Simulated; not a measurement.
# 69SiO₂–12BaO–9K₂O–9ZnO (mol %) glass: distribution of bond angles

A 69SiO₂–12BaO–9K₂O–9ZnO (mol %) glass at 2.97 g/cm³. 89 atoms were melted at 4000 K with the pair potential of Pedone and co-workers (2006) and cooled to 300 K at 10 K/ps. After that the atoms were relaxed with RPBE in the fixed cell. At this density RPBE finds a pressure of 1.6 GPa: the cell would rather grow.

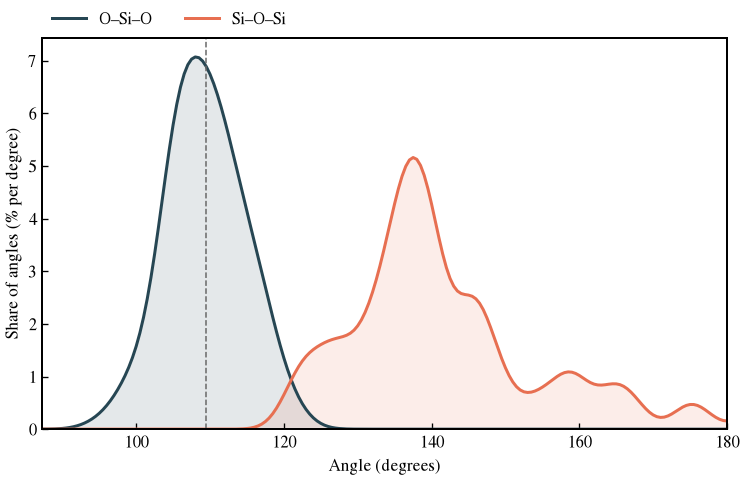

The O–Si–O angles average 109.3° with a standard deviation of 5.0°; every Si atom has four neighbours, and a regular tetrahedron has 109.5° (dashed). The Si–O–Si angles average 141.3° with a standard deviation of 12.3°. The order is thus within the units; the joints between them vary far more. The curves are smoothed by 2.5°.

Unless a measurement is named, the values are calculated.

Measured cost: 3.1 min on 4 threads of Arm Neoverse V1, shared host (relaxation of atoms, RPBE, K6Ba4Zn3Si22O54, 89 atoms, k-mesh 1×1×1, cutoff 420 eV).
